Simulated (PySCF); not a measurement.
C2H9BO2Si: NMR shielding calculation

System: C2H9BO2Si, SMILES B[SiH](OC)OC.
Method: GIAO PBE0/pcSseg-1 NMR shielding, non-relativistic, gas phase (PySCF 2.14.0).

The geometry comes from this level: GFN2-xTB. Figures and captions count atoms from 1; the log counts them from 0 in places.

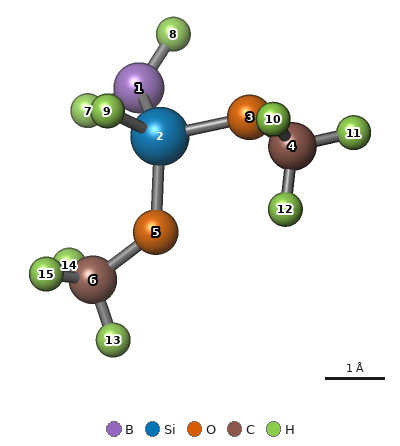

**Figure 1.** The structure as given in the input (ball-and-stick view, seen at a tilt; atoms are numbered from 1 in the order of the input).

### The input
```
{"job": {"kind": "nmr", "xc": "PBE0", "basis": "pcSseg-1"}, "charge": 0, "multiplicity": 1}
B     -1.174295     2.029602    -0.327629
Si    -0.061297     0.572772     0.343938
O      1.446061     0.792982    -0.224322
C      2.543555    -0.067311    -0.117330
O     -0.471102    -0.929180    -0.192009
C     -1.683604    -1.598242    -0.035775
H     -2.336549     1.900623    -0.379979
H     -0.749035     3.068188    -0.646406
H     -0.015488     0.456452     1.828471
H      2.938451    -0.051913     0.901487
H      3.313148     0.280119    -0.808121
H      2.261877    -1.090536    -0.369359
H     -1.647413    -2.510030    -0.634329
H     -2.521269    -0.981840    -0.372367
H     -1.847452    -1.863696     1.011818
```

The first line tells a small driver script what to run in PySCF; the rest is the geometry in Å.

Machine: 1 CPU thread, shared host.

Run as:
```bash
OMP_NUM_THREADS=1 python <driver script> task.json out
```

### Output
```
coarse grid: 12640 points
cycle   1  E = -545.7741344320  dE =  5.834e-01  |g| = 8.710e-01  |ddm| = 3.281e+00
cycle   2  E = -545.5381072888  dE =  2.360e-01  |g| = 1.416e+00  |ddm| = 2.223e+00
cycle   3  E = -545.9094952849  dE = -3.714e-01  |g| = 7.217e-02  |ddm| = 1.596e+00
cycle   4  E = -545.9105779875  dE = -1.083e-03  |g| = 1.881e-02  |ddm| = 8.101e-02
cycle   5  E = -545.9106653496  dE = -8.736e-05  |g| = 6.710e-03  |ddm| = 2.110e-02
cycle   6  E = -545.9106749001  dE = -9.550e-06  |g| = 1.870e-03  |ddm| = 5.764e-03
final grid: 116320 points
cycle   7  E = -545.9647843984  dE = -2.214e-05  |g| = 1.217e-02  |ddm| = 2.010e-02
cycle   8  E = -545.9647597799  dE =  2.462e-05  |g| = 1.713e-02  |ddm| = 1.831e-02
cycle   9  E = -545.9648112991  dE = -5.152e-05  |g| = 1.510e-03  |ddm| = 1.213e-02
cycle  10  E = -545.9648117977  dE = -4.986e-07  |g| = 1.400e-04  |ddm| = 1.522e-03
cycle  11  E = -545.9648118016  dE = -3.927e-09  |g| = 6.331e-05  |ddm| = 1.937e-04
cycle  12  E = -545.9648118024  dE = -8.325e-10  |g| = 2.734e-05  |ddm| = 8.176e-05
```

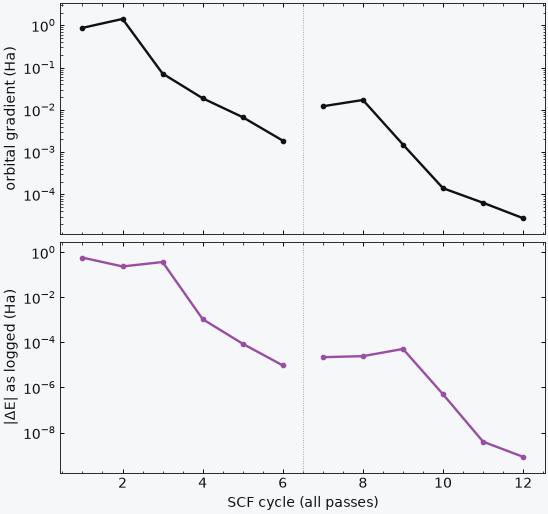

**Figure 2.** Convergence of the self-consistent field: orbital gradient and size of the energy change against the SCF cycle. The dotted line marks the change from a coarse to the final integration grid. The first 6 cycles use a coarse grid, the final grid takes over at cycle 7, and the field converges after 12 cycles in all.

```
converged SCF energy = -545.9648118024

GIAO shielding tensors (ppm)
atom      isotropic    diamagn.    paramagn.     s11        s22        s33       span
  0 B      -10.406     201.667    -212.072   -118.948    -63.554    151.286    270.233
  1 Si     366.283     882.089    -515.806    297.116    384.212    417.521    120.406
  2 O      313.818     397.709     -83.891    239.107    317.480    384.867    145.760
  3 C      134.113     243.032    -108.919    106.666    111.654    184.020     77.354
  4 O      330.258     401.360     -71.102    302.630    319.367    368.777     66.148
  5 C      135.316     241.631    -106.314    109.430    111.885    184.634     75.203
  6 H       21.759      31.343      -9.584      8.879     27.467     28.932     20.053
  7 H       21.642      30.990      -9.348      8.847     27.301     28.779     19.932
  8 H       26.363      30.989      -4.627     22.698     25.838     30.551      7.853
  9 H       27.928      28.651      -0.723     24.267     25.462     34.054      9.787
 10 H       27.751      27.851      -0.099     23.447     25.786     34.020     10.573
 11 H       27.638      30.059      -2.421     22.604     27.169     33.143     10.539
 12 H       27.621      28.038      -0.418     23.318     25.738     33.807     10.489
 13 H       27.684      29.052      -1.368     23.494     25.345     34.213     10.719
 14 H       27.783      28.587      -0.803     23.656     25.744     33.950     10.295
```

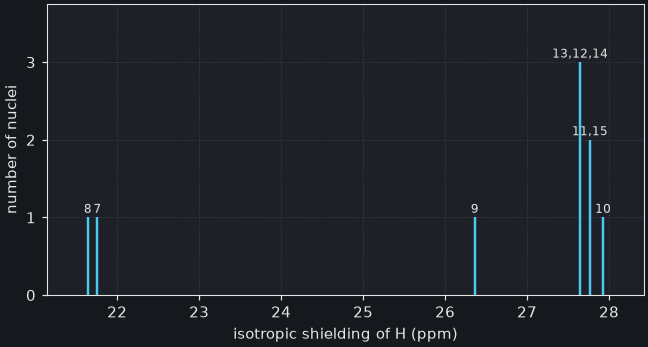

**Figure 3.** Isotropic shieldings of the hydrogen nuclei in this fixed geometry, labelled by atom number; shielding grows to the right, so chemical shift grows to the left. The least shielded is H8 (21.6 ppm), the most shielded H10 (27.9 ppm).

### Key numbers

| quantity | value |
| --- | --- |
| outcome | converged |
| total energy | −545.964812 hartree |
| HOMO | −7.53 eV |
| LUMO | −2.53 eV |
| dipole moment | 1.19 D |
| isotropic shielding, B | −10.4 ppm |
| isotropic shielding, Si | 366.3 ppm |
| isotropic shielding, O | 313.8 to 330.3 ppm |
| isotropic shielding, C | 134.1 to 135.3 ppm |
| isotropic shielding, H | 21.6 to 27.9 ppm |
| wall time | 22 s |
| peak memory | 0.7 GiB |

Hardware used: one thread of Arm Neoverse V1. The machine was shared with other jobs.
